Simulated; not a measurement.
# CH₃F₃InN: what the fields show

```xyz
9

C    -1.0272    0.2827    1.6788
F     1.6831    1.7710    2.6244
F    -2.2980    0.1391    1.9998
F     1.7236   -0.4516    2.2693
In    1.9595    1.3587    0.4734
N    -0.6338    0.9840    0.7150
H     1.7163    0.5292    2.6580
H    -1.3946    1.4406    0.2056
H    -0.3354   -0.2781    2.3203
```

Geometry: PBE0-D3(BJ)/def2-SVP; core potentials replace the inner electrons of In.

The calculation used isolated molecule in a Gaussian basis; Kohn-Sham density functional theory, functional PBE0.

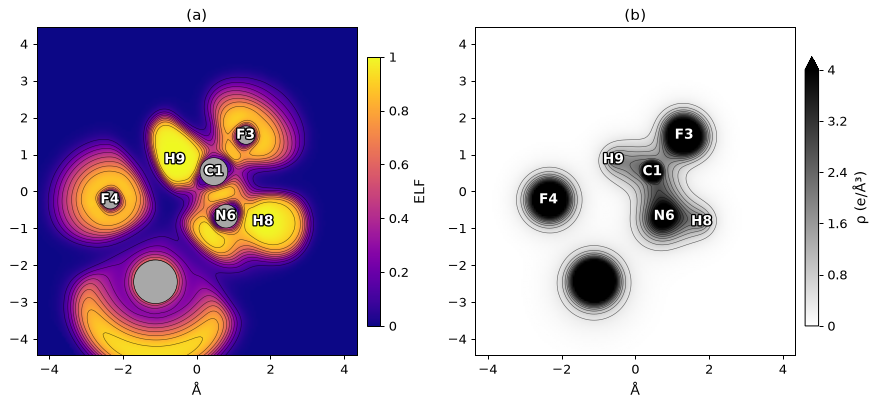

Figure 1. (a) electron localisation function; (b) electron density on the plane of atoms F3, C1 and H9. Grey discs cover the atomic cores in the ELF map.

### Describe what can be read from this map.

The section cuts through C, F, N and H sites.
C–N (1.26 Å): ρ at the midpoint is about 2.9 e/Å³; the ELF peaks at about 0.90 between the atoms: a short, multiple covalent bond.
C–F (1.32 Å): ρ is about 2.5 e/Å³ halfway; the ELF peaks at about 0.85 between the atoms: a polar covalent bond.
N–H (1.02 Å): the density is about 2.8 e/Å³ at the midpoint; the ELF climbs to about 1 towards the hydrogen, as it does in any bond to H (a covalent bond by its length).
C–H (1.10 Å): ρ is about 2.1 e/Å³ halfway; the ELF climbs to about 1 towards the hydrogen (an ordinary covalent bond to hydrogen).
The ELF also peaks beside F4 and F3, away from the bonds: lone-pair regions.

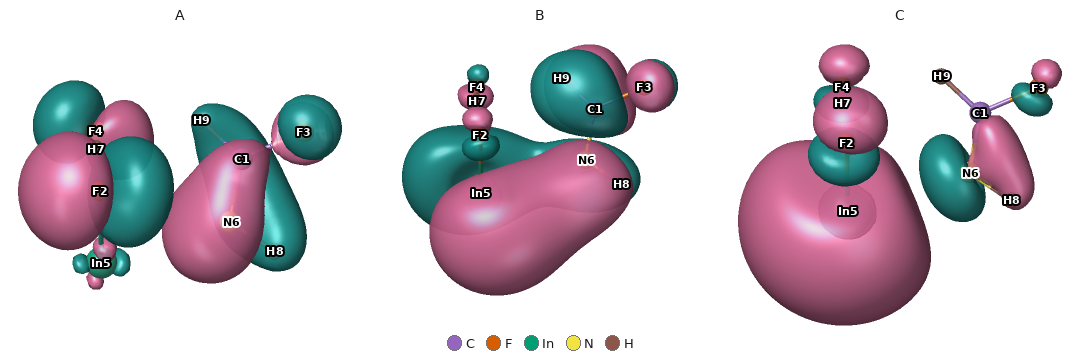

Figure 2. Three frontier orbitals at ±0.06 Å⁻³ᐟ² (teal and pink are the two phases), in no order.

### Which picture is the HOMO−1, the HOMO and the LUMO?

A is the HOMO−1 (−9.99 eV). By Hirshfeld shares it lies mainly on F2 (about 55 %), N6 (about 15 %), F4 (about 10 %) and C1 (about 5 %). C is the HOMO (−7.22 eV). It lies mainly on In5 (about 80 %), F2 (about 10 %) and N6 (about 5 %). B is the LUMO (−1.33 eV). It lies mainly on In5 (about 40 %), C1 (about 30 %) and N6 (about 20 %).

### What is the HOMO–LUMO gap?

5.89 eV between the orbital energies.

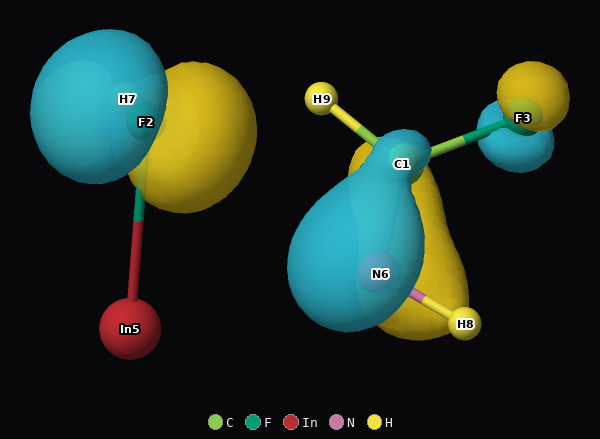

Figure 3. The HOMO−1 at ±0.15 Å⁻³ᐟ² (yellow and cyan are the two phases), seen at a tilt.

### Describe this orbital and give its energy.

By Hirshfeld shares it lies mainly on F2 (about 55 %), N6 (about 15 %), F4 (about 10 %) and C1 (about 5 %). Its energy is −9.99 eV.

Cost: the run behind this (9 atoms in its input) needed 7.5 s on 2 threads of Arm Neoverse V1. Launch command: `dft run input.yaml --threads 2 --pin off --max-ram 4350MiB --events-out events.jsonl --progress --plain --runs-dir runs`. The host was shared, so the time is rough. The program was a development build.
